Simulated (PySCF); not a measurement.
**Geometry relaxation of C₃H₆OSi**

System: C₃H₆OSi, SMILES CC1=CO[SiH2]1.
Method: PBE0-D3(BJ)/def2-SVP geometry optimisation, gas phase (PySCF 2.14.0).

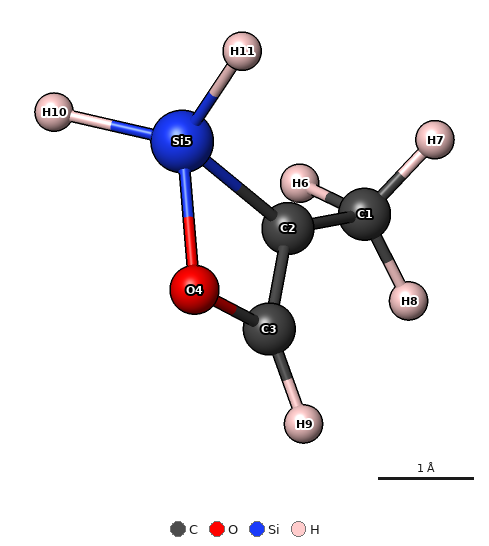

Figure 1. The starting structure (ball-and-stick view, seen at a tilt; atoms are numbered from 1 in the order of the input).

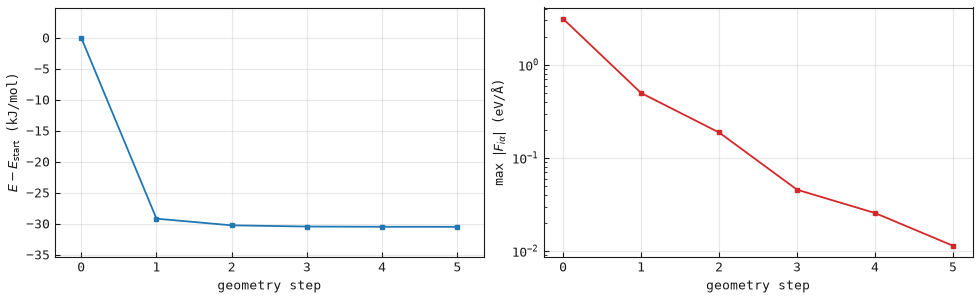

Figure 2. Progress of the relaxation, step by step (steps are counted from 0).

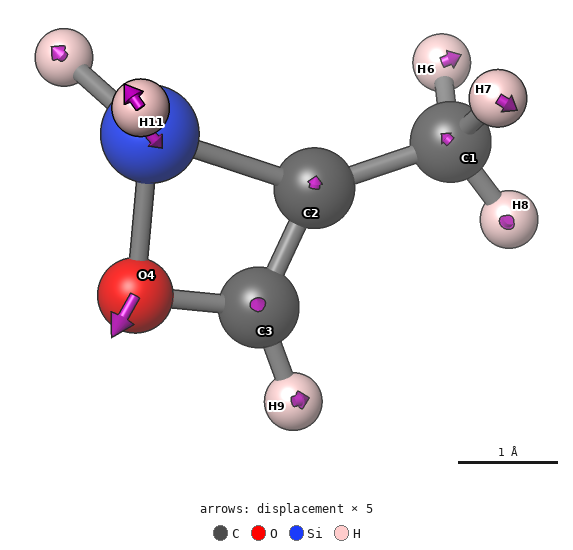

Figure 3. The starting structure with the displacements as pink arrows, magnified 5 times (ball-and-stick view, seen at a tilt). The two geometries are laid on each other by the best rigid fit. The energy falls by 30.5 kJ/mol in 5 geometry steps. The largest force component goes from 3.1 to 0.011 eV/Å. The largest move after the best rigid fit is that of O4, 0.10 Å. Largest moves by element: O 0.10 Å, H 0.06 Å, Si 0.04 Å, C 0.03 Å. Distances before and after: O4–Si5 1.675 → 1.738 Å, Si5–H10 1.442 → 1.490 Å, C2–Si5 1.892 → 1.851 Å, C1–H8 1.064 → 1.102 Å. Among the angles that change: C3–O4–Si5 94.1° → 86.9°, H10–Si5–H11 115.9° → 109.5°, C2–C3–O4 106.7° → 111.9°. (Atoms are counted from 1 in the order of the input.)

The input that produced these results follows, with the program's output.

### The input
```
{"job": {"xc": "PBE0", "basis": "def2-SVP", "d3": "d3bj", "grid": 1, "shake": 0.01, "kind": "geom"}, "charge": 0, "multiplicity": 1}
C      1.675470     0.109410    -0.185830
C      0.186730    -0.088200    -0.055450
C     -0.579990    -1.166410    -0.276010
O     -1.843950    -0.808900     0.013400
Si    -1.435260     0.766470     0.410560
H      1.854120     0.929800    -0.915090
H      2.096160     0.437290     0.763440
H      2.161120    -0.773330    -0.526840
H     -0.374600    -2.169260    -0.569860
H     -2.009490     1.714150    -0.512030
H     -1.692210     1.023150     1.838050
```

The first line tells a small driver script what to run in PySCF; the rest is the geometry in Å.

Command:
```bash
OMP_NUM_THREADS=1 python <driver script> task.json out
```

### What the program printed
```
step   0  E = -482.03934256  max force = 0.060702
step   1  E = -482.05046180  max force = 0.009687
step   2  E = -482.05087072  max force = 0.003652
step   3  E = -482.05094399  max force = 0.000886
step   4  E = -482.05095859  max force = 0.000499
step   5  E = -482.05096242  max force = 0.000222
optimisation converged
```

### Trajectory as extended XYZ (Å, eV, eV/Å), 6 frames, from step=0 to step=5
```
11
Properties=species:S:1:pos:R:3:forces:R:3 step=0 energy=-13116.95863
C     1.6755    0.1094   -0.1858   -1.6890   1.4737  -0.1604
C     0.1867   -0.0882   -0.0554    1.8260   0.7255  -0.0110
C    -0.5800   -1.1664   -0.2760    0.4309   1.6637   0.6227
O    -1.8439   -0.8089    0.0134   -3.1214  -1.9415  -0.2481
Si   -1.4353    0.7665    0.4106    1.7551  -0.4979   0.2468
H     1.8541    0.9298   -0.9151    0.1957  -0.2824   0.1691
H     2.0962    0.4373    0.7634    0.3214   0.0233   0.3506
H     2.1611   -0.7733   -0.5268    0.6889  -1.0977  -0.3794
H    -0.3746   -2.1693   -0.5699    0.1819  -1.1088  -0.3949
H    -2.0095    1.7142   -0.5120   -0.4370   0.7518  -0.4124
H    -1.6922    1.0232    1.8380   -0.1524   0.2903   0.2169
11
Properties=species:S:1:pos:R:3:forces:R:3 step=1 energy=-13117.26120
C     1.4006   -0.2082   -0.4065    0.3321  -0.3055  -0.0402
C    -0.0605   -0.3999   -0.2816   -0.4981   0.1121   0.1127
C    -0.8523   -1.4820   -0.4601   -0.1767  -0.3447  -0.0777
O    -2.1895   -1.2100   -0.2265    0.4886   0.3486   0.0436
Si   -1.6761    0.4253    0.1378   -0.0682  -0.2031  -0.1064
H     1.6545    0.5830   -1.1271   -0.0166   0.0714  -0.0544
H     1.8599    0.0818    0.5546   -0.0195  -0.0189  -0.0345
H     1.9073   -1.1356   -0.7507   -0.1636   0.2360   0.1175
H    -0.6142   -2.5214   -0.7527   -0.0078   0.2347   0.0505
H    -2.2930    1.4343   -0.7720    0.0569  -0.0598  -0.0706
H    -2.0149    0.8256    1.5319    0.0730  -0.0708   0.0593
11
Properties=species:S:1:pos:R:3:forces:R:3 step=2 energy=-13117.27232
C     1.3932   -0.2091   -0.4057    0.0946  -0.0105  -0.0272
C    -0.0730   -0.3912   -0.2761    0.1728  -0.0475   0.0181
C    -0.8479   -1.4835   -0.4615   -0.1878   0.0905   0.0415
O    -2.1770   -1.2037   -0.2232    0.0040   0.0233   0.0225
Si   -1.6767    0.4254    0.1417   -0.0986  -0.0734  -0.0630
H     1.6463    0.5826   -1.1302   -0.0050   0.0018   0.0062
H     1.8573    0.0774    0.5526   -0.0017   0.0074  -0.0027
H     1.8849   -1.1359   -0.7465   -0.0321   0.0324   0.0192
H    -0.6040   -2.5141   -0.7565    0.0118   0.0456  -0.0030
H    -2.2752    1.4250   -0.7885    0.0057  -0.0262  -0.0178
H    -2.0062    0.8200    1.5410    0.0362  -0.0434   0.0064
11
Properties=species:S:1:pos:R:3:forces:R:3 step=3 energy=-13117.27432
C     1.3972   -0.2080   -0.4055   -0.0400   0.0092  -0.0192
C    -0.0710   -0.3948   -0.2762    0.0406   0.0216   0.0456
C    -0.8560   -1.4811   -0.4606    0.0011   0.0336   0.0136
O    -2.1829   -1.2021   -0.2196    0.0009   0.0368   0.0149
Si   -1.6774    0.4228    0.1412   -0.0195   0.0025  -0.0379
H     1.6471    0.5842   -1.1309   -0.0105  -0.0134   0.0109
H     1.8599    0.0814    0.5524   -0.0101   0.0057   0.0049
H     1.8886   -1.1329   -0.7434    0.0187  -0.0328  -0.0123
H    -0.6143   -2.5093   -0.7577    0.0169  -0.0374  -0.0225
H    -2.2717    1.4180   -0.7956   -0.0100  -0.0068  -0.0019
H    -1.9974    0.8146    1.5429    0.0117  -0.0189   0.0038
11
Properties=species:S:1:pos:R:3:forces:R:3 step=4 energy=-13117.27472
C     1.3975   -0.2100   -0.4057   -0.0154   0.0061  -0.0078
C    -0.0701   -0.3923   -0.2751    0.0041   0.0093   0.0256
C    -0.8552   -1.4783   -0.4602    0.0032  -0.0011   0.0088
O    -2.1820   -1.1997   -0.2185   -0.0054   0.0126   0.0000
Si   -1.6778    0.4248    0.1402   -0.0081   0.0053  -0.0178
H     1.6477    0.5799   -1.1327    0.0029  -0.0017  -0.0010
H     1.8595    0.0815    0.5520    0.0008   0.0033   0.0000
H     1.8873   -1.1373   -0.7415    0.0068  -0.0124  -0.0033
H    -0.6120   -2.5067   -0.7591    0.0050  -0.0105  -0.0092
H    -2.2784    1.4171   -0.7955   -0.0002  -0.0030  -0.0019
H    -1.9945    0.8138    1.5432    0.0063  -0.0079   0.0066
11
Properties=species:S:1:pos:R:3:forces:R:3 step=5 energy=-13117.27482
C     1.3974   -0.2111   -0.4061   -0.0038   0.0023  -0.0032
C    -0.0702   -0.3909   -0.2737   -0.0010  -0.0044   0.0114
C    -0.8553   -1.4768   -0.4593    0.0061  -0.0052   0.0006
O    -2.1822   -1.1978   -0.2183   -0.0060  -0.0045  -0.0032
Si   -1.6783    0.4261    0.1402   -0.0009   0.0083  -0.0038
H     1.6487    0.5760   -1.1357    0.0020  -0.0005  -0.0036
H     1.8604    0.0831    0.5503    0.0024   0.0011  -0.0016
H     1.8858   -1.1407   -0.7392   -0.0003   0.0003   0.0019
H    -0.6114   -2.5051   -0.7599   -0.0021   0.0035   0.0000
H    -2.2805    1.4171   -0.7956    0.0016   0.0010   0.0004
H    -1.9926    0.8129    1.5444    0.0019  -0.0019   0.0011
```

### Key numbers

```json
{"quantity": "outcome", "value": "converged"}
{"quantity": "total energy", "value": "−482.050962 hartree"}
{"quantity": "dipole moment", "value": "1.60 D"}
{"quantity": "point group", "value": "C1"}
{"quantity": "hardware", "value": "1 CPU thread, shared host"}
{"quantity": "wall time", "value": "23 s"}
{"quantity": "peak memory", "value": "0.43 GiB"}
```

Hardware: one thread of Arm Neoverse V1. The machine was shared with other jobs.
